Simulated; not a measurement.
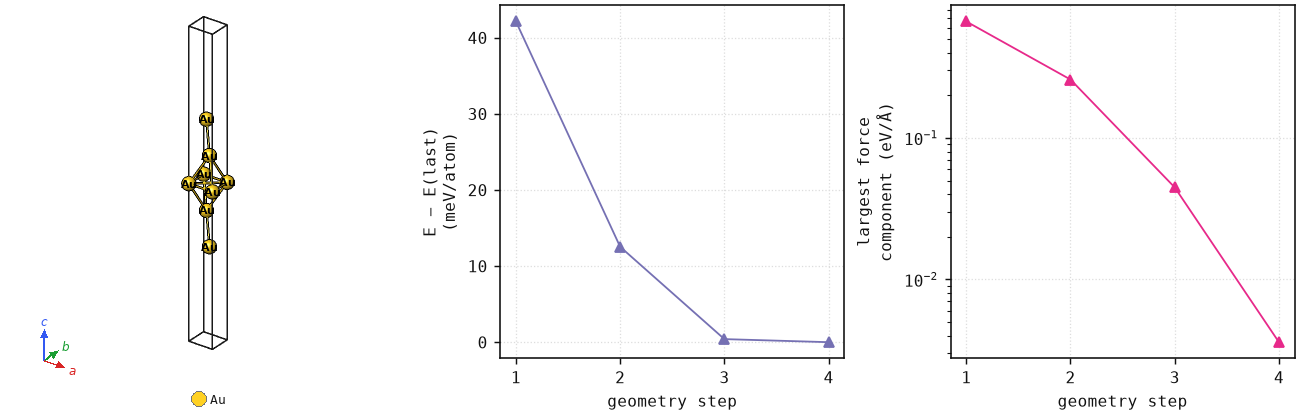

Beside the plot: the structure at the start.

History of a geometry optimisation. Only the atoms move.

```
crystal:
  lattice:
    - [2.88765147, 0.0, 0.0]
    - [-1.443825735, 2.5007795303, 0.0]
    - [0.0, 0.0, 24.4310302087]
  atoms:
    - { symbol: Au, position: [0.6666666667, 0.3333333333, 0.3069866451] }
    - { symbol: Au, position: [0.3333333333, 0.6666666667, 0.4034933225] }
    - { symbol: Au, position: [0.0, 0.0, 0.5] }
    - { symbol: Au, position: [0.6666666667, 0.3333333333, 0.5965066775] }
    - { symbol: Au, position: [0.3333333333, 0.6666666667, 0.6930133549] }
basis:
  ecutwfc: 420
kpoints:
  mp_grid: { grid: [12, 12, 1] }
hamiltonian:
  xc: rpbe
scf:
  occupations: { method: gaussian, width: 0.1 }
output:
  forces: true
  eigenvalues: true
relax:
  adjacent_minimum: "off"
  f_tol: 0.02
  max_steps: 60
efield:
  axis: 3
  dipole_correction: true
  ramp_width: 0.04
```

Run as:
```bash
dft run input.yaml --threads 8 --pin off --max-ram 14336MiB --backend cpu --events-out ev --progress --plain --runs-dir out
```

**How did it end, and what did it gain?**

The optimisation met its thresholds at geometry 4, counting the start as the first. The energy fell by about 42 meV/atom from the first step to the last. The largest force component goes from about 0.67 eV/Å at the start to 4 × 10⁻³ eV/Å at the end.

A run of the calculation behind this (5 atoms in its input) needed 9.7 s of wall time on 8 threads of Intel Xeon Platinum 8488C (Sapphire Rapids), with a peak memory of 0.87 GiB. The host was shared, so the time is rough. The program was a development build.
